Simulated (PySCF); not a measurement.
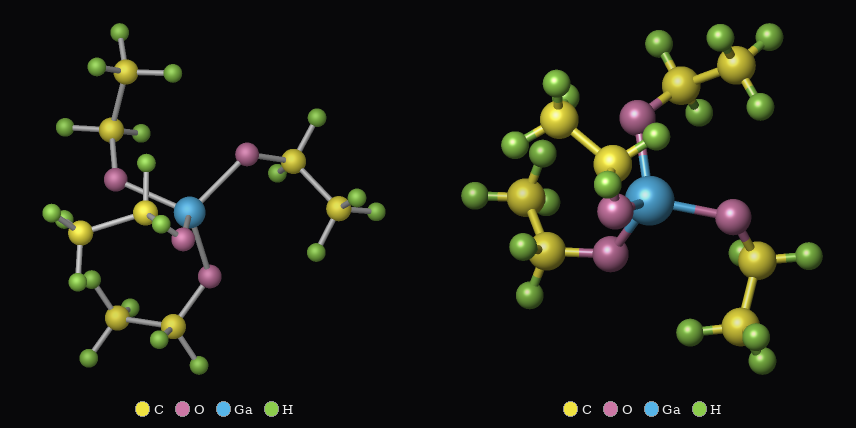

Both panels show the same species.

State: charge −1, singlet. Computed geometry: PBE0-D3(BJ)/def2-SVP optimisation. No frequency run is at hand to confirm it as a minimum.

### What is the molecular formula?

C8H20GaO4(-), 33 atoms: 8 carbon, 20 hydrogen, 1 gallium and 4 oxygen.

### Count the bonded pairs by element.

20 C–H, 4 C–C, 4 C–O, 4 Ga–O.

The PBE0-D3(BJ)/def2-SVP geometry optimisation behind this (33 atoms in its input) took 10 min on 2 threads of AMD EPYC 9R45, with a peak memory of 2.8 GiB. The host was shared with other jobs, which can slow a run.
